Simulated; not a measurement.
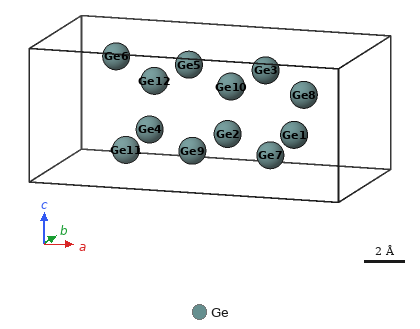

Fig. 1: The structure as given in the input (spheres-only view of the cell of the calculation, with the vacuum cut short, seen slightly off an axis; atoms are numbered from 1 in the order of the input). An atom can appear more than once, as a periodic image.

Run report: Ge (charge +10), single-point calculation

The run: single-point calculation of Ge (12 atoms in the cell, total charge +10). Method and program: DFT, PBE, plane waves, PAW, no spin polarisation.

Some settings of this run were made unusual or wrong on purpose. Figures and captions count atoms from 1; the log counts them from 0 in places.

## Input file
```yaml
crystal:
  lattice:
    - [19.1, 0.0, 0.0]
    - [0.0, 10.0, 0.0]
    - [0.0, 0.0, 6.9291120683]
  atoms:
    - { symbol: Ge, position: [0.7485307366, 0.4194329164, 0.3733507834] }
    - { symbol: Ge, position: [0.5539556088, 0.4715861487, 0.3303634523] }
    - { symbol: Ge, position: [0.66200246, 0.4605821549, 0.8292100668] }
    - { symbol: Ge, position: [0.33799754, 0.4605821549, 0.3292100668] }
    - { symbol: Ge, position: [0.4460443912, 0.4715861487, 0.8303634523] }
    - { symbol: Ge, position: [0.2514692634, 0.4194329164, 0.8733507834] }
    - { symbol: Ge, position: [0.66200246, 0.5394178451, 0.1707899332] }
    - { symbol: Ge, position: [0.7485307366, 0.5805670836, 0.6266492166] }
    - { symbol: Ge, position: [0.4460443912, 0.5284138513, 0.1696365477] }
    - { symbol: Ge, position: [0.5539556088, 0.5284138513, 0.6696365477] }
    - { symbol: Ge, position: [0.2514692634, 0.5805670836, 0.1266492166] }
    - { symbol: Ge, position: [0.33799754, 0.5394178451, 0.6707899332] }
basis:
  ecutwfc: 420
kpoints:
  mp_grid: { grid: [1, 1, 8] }
hamiltonian:
  xc: pbe
scf:
  occupations: { method: gaussian, width: 0.05 }
  max_iter: 100
output:
  forces: true
  eigenvalues: true
  stress: true
total_charge: 10
```

Hardware: 4 threads of Intel Xeon @ 2.50GHz (Skylake/Cascade Lake), 192 GiB of memory available, shared host.

Command:
```bash
dft run input.yaml --threads 4 --pin off --max-ram 11264MiB --backend cpu --events-out ev --progress --plain --runs-dir out
```

## Output
```
Engine: dft, x86_64-unknown-linux-gnu
Pseudopotentials: kind: paw
Pseudopotential: Ge, paw, valence charge 14, recommended cutoff 420 eV (normal), Ge.paw
Functional definition: PBE
  parameter kappa = 0.804
  parameter beta = 0.06672455060314922
  exchange = pbe_x(kappa = kappa, mu = beta*pi^2/3)
  correlation = pbe_c(beta = beta)
Crystal: 12 atoms, lattice volume = 1323.460 Å³
Basis set: ecut = 420 eV, 25901 PW (Γ), exchange–correlation on 256×144×96 points (8 copies of the dense FFT grid, shifted against one another)
Bands: 95, of which v1, the nominal top of the filled ones, is band 79 counted from 1 (78 counted from 0)
Symmetry: 4 space group operations
Space group: P2/c (ITA 13), of the structure as read, at distance tolerance 1.1e-4 Å
k-points: 5 of 8
Non-local potential: Ge, projectors of the file, l = 0: 2, l = 1: 2, l = 2: 3, l = 3: 1
PAW form: soft (Blöchl's): semilocal exchange-correlation on the pseudo side does not see the compensation charge
PAW one-centre angular grid: Ge, 590 points (default); XC on 64 Gauss nodes
Initial density: superposition of atomic densities (neutral atoms scaled as one to the charged cell's electrons: chi_scale 0, normalization atom), corrected by the library's trained network
Initial wavefunctions: pseudopotential atomic-orbital guess
Functional: x = pbe(κ = 0.804, μ = 0.2195149727645171), c = pbe(β = 0.06672455060314922)
SCF iter   1: F=—  HF=-51574.503267 eV  |F-HF|=—  |Δ(HF+E_count)|=         —  Δρ=1.13e-1  dr2=4.10e2  ethr=1.77e-3  ⟨swp⟩=13.2  Hψ=2984  notcnv=0  defer=17
preconditioner: auto → LDOS  [insulator: Δε(μ)=0.068 eV  Ē_g=7.453 eV  σ=0.050 eV  W_gap=0.67  n_scr=148 (ndim 8)  ℏωp=5.7 eV  f_vac=0.690  D(μ)=7.82/eV (n_scr^D=22)  ε∞_Penn≈1.6  β→1.0]
SCF iter   2: F=—  HF=-51519.800419 eV  |F-HF|=—  |Δ(HF+E_count)|=    5.47e1  Δρ=7.87e-2  dr2=2.47e2  ethr=1.77e-3  ⟨swp⟩=9.6  Hψ=2275  notcnv=0  defer=62
SCF iter   3: F=—  HF=-51468.334319 eV  |F-HF|=—  |Δ(HF+E_count)|=    5.15e1  Δρ=1.96e-2  dr2=1.42e1  ethr=1.77e-3  ⟨swp⟩=13.6  Hψ=2431  notcnv=0  defer=35
SCF iter   4: F=—  HF=-51465.709013 eV  |F-HF|=—  |Δ(HF+E_count)|=    2.63e0  Δρ=6.14e-3  dr2=1.39e0  ethr=1.77e-3  ⟨swp⟩=7.2  Hψ=1184  notcnv=0  defer=38
SCF iter   5: F=—  HF=-51465.606026 eV  |F-HF|=—  |Δ(HF+E_count)|=   1.03e-1  Δρ=2.59e-3  dr2=2.11e-1  ethr=8.82e-4  ⟨swp⟩=5.4  Hψ=840  notcnv=0  defer=26
automatic band count: iteration 5 solves 92 bands in place of 95: the levels show a gap, and the empty bands left out lie too high to hold charge; the band table lists the bands solved (type scf.n_extra_bands for more)
SCF iter   6: F=—  HF=-51465.592514 eV  |F-HF|=—  |Δ(HF+E_count)|=   1.35e-2  Δρ=8.44e-4  dr2=1.82e-2  ethr=1.33e-4  ⟨swp⟩=3.0  Hψ=877  notcnv=0  defer=26
SCF iter   7: F=—  HF=-51465.594551 eV  |F-HF|=—  |Δ(HF+E_count)|=   2.04e-3  Δρ=3.07e-4  dr2=2.93e-3  ethr=1.15e-5  ⟨swp⟩=3.6  Hψ=1030  notcnv=0  defer=26
SCF iter   8: F=—  HF=-51465.594605 eV  |F-HF|=—  |Δ(HF+E_count)|=   5.35e-5  Δρ=8.49e-5  dr2=9.07e-5  ethr=1.86e-6  ⟨swp⟩=2.2  Hψ=734  notcnv=0  defer=26
SCF iter   9: F=—  HF=-51465.594910 eV  |F-HF|=—  |Δ(HF+E_count)|=   3.05e-4  Δρ=2.68e-5  dr2=1.20e-5  ethr=5.74e-8  ⟨swp⟩=3.6  Hψ=1034  notcnv=0  defer=26
SCF iter  10: F=—  HF=-51465.594933 eV  |F-HF|=—  |Δ(HF+E_count)|=   2.33e-5  Δρ=1.02e-5  dr2=1.14e-6  ethr=7.61e-9  ⟨swp⟩=2.8  Hψ=749  notcnv=0  defer=26
SCF iter  11: F=—  HF=-51465.594940 eV  |F-HF|=—  |Δ(HF+E_count)|=   6.51e-6  Δρ=3.60e-6  dr2=1.87e-7  ethr=7.24e-10  ⟨swp⟩=3.0  Hψ=921  notcnv=0  defer=26
SCF iter  12: F=-51465.594941 eV  HF=-51465.594941 eV  |F-HF|=1.97e-7  |Δ(HF+E_count)|=   1.03e-6  Δρ=9.32e-7  dr2=1.38e-8  ethr=6.33e-11  ⟨swp⟩=21.2  Hψ=2946  notcnv=0
SCF 1 converged in 12 iterations: F = -51465.594941 eV  dr2 = 1.38e-8
  greatest PAW one-centre occupation: 0.998 electrons in one spin orbital (limit 2), on the Ge atom at site 10 (counted from 0), in its partial waves of l = 2
```

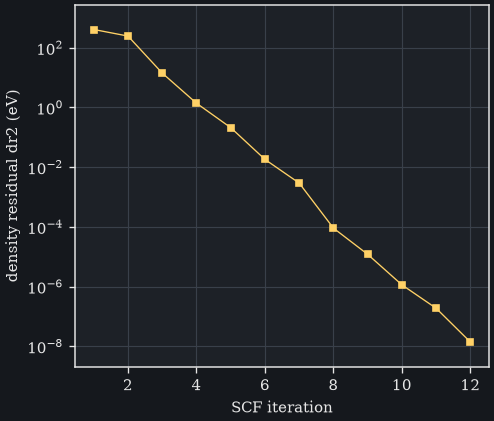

Fig. 2: Convergence of the self-consistent field: density residual dr2 against the SCF iteration. The residual falls at every step.

```
SCF converged after 12 iterations
Free energy (F): -51465.594941 eV
Harris-Foulkes:  -51465.594941 eV  (|F-HF|=1.97e-7)
Internal energy: -51465.587488 eV  (E = F + TS)
E sigma→0 (E₀):  -51465.591214 eV
Entropy (-TS):   -0.007453 eV (-0.621 meV/atom)
Fermi energy:    -11.705360 eV
--- Per-component energies (eV) ---
  E_band       = -4933.991844
  E_kinetic    = 1241.784200
  E_local      = -73163.108667  (includes V_loc(G=0)·N_el)
  E_nonlocal   = 4974.014633
  E_hartree    = 33175.286798
  E_xc         = -819.074730
  E_vxc        = -657.212725  (∫ρ·V_xc dr)
  E_paw        = -24197.393574  (= ΣΔE_a)
  E_vpaw       = -3680.042175  (= ΣTr[D̂ρ^β])
  E_aug_tail   = 0.003782  (compensation charges beyond the density's cutoff)
  E_ewald      = 7322.900072
  E_smearing   = -0.007453  (= −TS)
  E_closure    = -0.000000  (closes the sum)
  E_deformation_potential = 29.053721  (in the stress; not in F)
  Σ components = -51465.594941   (vs F -51465.594941, Δ=0.00e0)
--- Forces (eV/Å), atoms counted from 1 ---
  atom   1  Ge     4.11825111    -3.56852483    -1.61467157
  atom   2  Ge    -0.02074705    -0.40860021    -0.38726503
  atom   3  Ge     0.40529802    -0.90434983     0.90811508
  atom   4  Ge    -0.40529802    -0.90434983     0.90811508
  atom   5  Ge     0.02074705    -0.40860021    -0.38726503
  atom   6  Ge    -4.11825111    -3.56852483    -1.61467157
  atom   7  Ge     0.40529802     0.90434983    -0.90811508
  atom   8  Ge     4.11825111     3.56852483     1.61467157
  atom   9  Ge     0.02074705     0.40860021     0.38726503
  atom  10  Ge    -0.02074705     0.40860021     0.38726503
  atom  11  Ge    -4.11825111     3.56852483     1.61467157
  atom  12  Ge    -0.40529802     0.90434983    -0.90811508
  max |Σ_I F_I| component: 4.44e-16 eV/Å
--- Stress (GPa, compression-positive) ---
       -0.352614       0.000000       0.000000
        0.000000      -2.617590       0.503727
        0.000000       0.503727       5.093478
  P = ⅓ Tr σ = 0.7078 GPa (7.078 kbar)
--- Band table (eV; the first three rows and the last of 5) ---
  k-point 0: bands = ["-36.6069", "-36.6069", "-36.5194", "-36.5194", "-36.5056", "-36.5056", "-36.4587", "-36.4587", "-36.4362", "-36.4362", "-36.4044", "-36.4044", "-36.4040", "-36.4040", "-36.3515", "-36.3515", "-36.3251", "-36.3251", "-36.2861", "-36.2861", "-35.8768", "-35.8753", "-35.8739", "-35.8420", "-35.8395", "-35.8316", "-35.8240", "-35.8117", "-35.8073", "-35.8017", "-35.7885", "-35.7642", "-35.7590", "-35.7579", "-35.7417", "-35.7360", "-35.7213", "-35.7213", "-35.7085", "-35.6946", "-35.6898", "-35.6845", "-35.6829", "-35.6762", "-35.6731", "-35.6708", "-35.6476", "-35.6469", "-35.6301", "-35.6282", "-35.6103", "-35.5919", "-35.5850", "-35.5545", "-35.5509", "-35.5454", "-35.5199", "-35.5020", "-35.4582", "-35.4542", "-22.0173", "-21.5119", "-20.6421", "-19.9026", "-19.5614", "-19.2030", "-18.5547", "-18.2070", "-17.9529", "-16.3854", "-15.1688", "-14.1239", "-14.1120", "-13.6227", "-12.4314", "-12.3773", "-11.8191", "-11.7990", "-11.5342", "-11.3023", "-10.9762", "-10.8345", "-10.1411", "-9.9854", "-9.5667", "-9.4138", "-9.3210", "-9.0288", "-8.4660", "-8.2515", "-7.9335", "-7.4737"]
  k-point 1: bands = ["-36.6069", "-36.6069", "-36.5194", "-36.5194", "-36.5056", "-36.5056", "-36.4587", "-36.4587", "-36.4362", "-36.4362", "-36.4044", "-36.4044", "-36.4040", "-36.4040", "-36.3515", "-36.3515", "-36.3251", "-36.3251", "-36.2861", "-36.2861", "-35.8780", "-35.8743", "-35.8730", "-35.8442", "-35.8380", "-35.8317", "-35.8239", "-35.8150", "-35.8028", "-35.8005", "-35.7889", "-35.7671", "-35.7585", "-35.7568", "-35.7404", "-35.7359", "-35.7232", "-35.7208", "-35.7072", "-35.6945", "-35.6920", "-35.6848", "-35.6806", "-35.6785", "-35.6703", "-35.6702", "-35.6496", "-35.6461", "-35.6336", "-35.6312", "-35.6126", "-35.6010", "-35.5746", "-35.5528", "-35.5461", "-35.5403", "-35.5202", "-35.5029", "-35.4603", "-35.4564", "-21.9755", "-21.4743", "-20.6143", "-20.1010", "-19.6130", "-19.5066", "-18.2255", "-18.0123", "-17.8388", "-16.4575", "-15.2599", "-14.2303", "-14.0030", "-13.5087", "-12.3891", "-12.3542", "-11.8718", "-11.7680", "-11.6423", "-11.4197", "-10.9834", "-10.9686", "-10.1062", "-10.0531", "-9.6040", "-9.2999", "-9.1176", "-9.1074", "-8.5592", "-8.2474", "-7.9379", "-7.4703"]
  k-point 2: bands = ["-36.6068", "-36.6068", "-36.5194", "-36.5194", "-36.5056", "-36.5056", "-36.4586", "-36.4586", "-36.4362", "-36.4362", "-36.4044", "-36.4044", "-36.4040", "-36.4040", "-36.3516", "-36.3516", "-36.3251", "-36.3251", "-36.2860", "-36.2860", "-35.8788", "-35.8754", "-35.8691", "-35.8482", "-35.8361", "-35.8320", "-35.8235", "-35.8183", "-35.7974", "-35.7965", "-35.7895", "-35.7726", "-35.7577", "-35.7566", "-35.7372", "-35.7357", "-35.7262", "-35.7196", "-35.7053", "-35.6964", "-35.6936", "-35.6849", "-35.6811", "-35.6789", "-35.6676", "-35.6668", "-35.6541", "-35.6440", "-35.6405", "-35.6354", "-35.6188", "-35.6126", "-35.5609", "-35.5488", "-35.5352", "-35.5296", "-35.5197", "-35.5052", "-35.4664", "-35.4630", "-21.8514", "-21.3688", "-20.5399", "-20.4843", "-19.9455", "-19.7570", "-17.8369", "-17.7287", "-17.2988", "-16.6126", "-15.5076", "-14.5547", "-13.7132", "-13.2155", "-12.3776", "-12.1875", "-12.0480", "-11.7745", "-11.7712", "-11.6504", "-11.2025", "-11.0947", "-10.3311", "-10.0780", "-9.4603", "-9.3857", "-8.8949", "-8.7582", "-8.6764", "-8.2191", "-8.0118", "-7.7926"]
  k-point 4: bands = ["-36.6068", "-36.6068", "-36.5194", "-36.5194", "-36.5056", "-36.5056", "-36.4586", "-36.4586", "-36.4362", "-36.4362", "-36.4044", "-36.4044", "-36.4041", "-36.4041", "-36.3516", "-36.3516", "-36.3250", "-36.3250", "-36.2860", "-36.2860", "-35.8780", "-35.8780", "-35.8588", "-35.8588", "-35.8334", "-35.8334", "-35.8216", "-35.8216", "-35.7906", "-35.7906", "-35.7845", "-35.7845", "-35.7586", "-35.7586", "-35.7353", "-35.7353", "-35.7197", "-35.7197", "-35.7057", "-35.7057", "-35.6860", "-35.6860", "-35.6837", "-35.6837", "-35.6634", "-35.6634", "-35.6532", "-35.6532", "-35.6337", "-35.6337", "-35.6320", "-35.6320", "-35.5439", "-35.5439", "-35.5246", "-35.5246", "-35.5030", "-35.5030", "-35.4798", "-35.4798", "-21.3982", "-21.3982", "-20.7519", "-20.7519", "-20.1416", "-20.1416", "-17.4658", "-17.4658", "-16.3372", "-16.3372", "-15.7796", "-15.7796", "-12.8746", "-12.8746", "-12.3554", "-12.3554", "-12.0277", "-12.0277", "-11.8235", "-11.8235", "-11.5014", "-11.5014", "-10.4206", "-10.4206", "-9.2419", "-9.2419", "-8.5774", "-8.5774", "-8.3600", "-8.3600", "-8.0669", "-8.0669"]
```

## What the run reported

- outcome: converged
- electrons treated: 158
- free energy: −51465.5949 eV
- Fermi energy: −11.705 eV
- gap on the k-point mesh: none (metallic)
- largest force (length of the vector): 5.683 eV/Å
- wall time: 31 s (CPU time 1.9 min)
- peak memory: 3 GiB

## Diagnosis

The input was spoiled on purpose: a charge that the system can't hold (`total_charge`). The cell cannot bind or give up so many electrons; the background charge dominates. The run converged all the same; its numbers are those of the faulty input and shouldn't be used. The cell is charged and computed with a neutralising background, so its energy and pressure depend on the cell and aren't those of a real crystal.
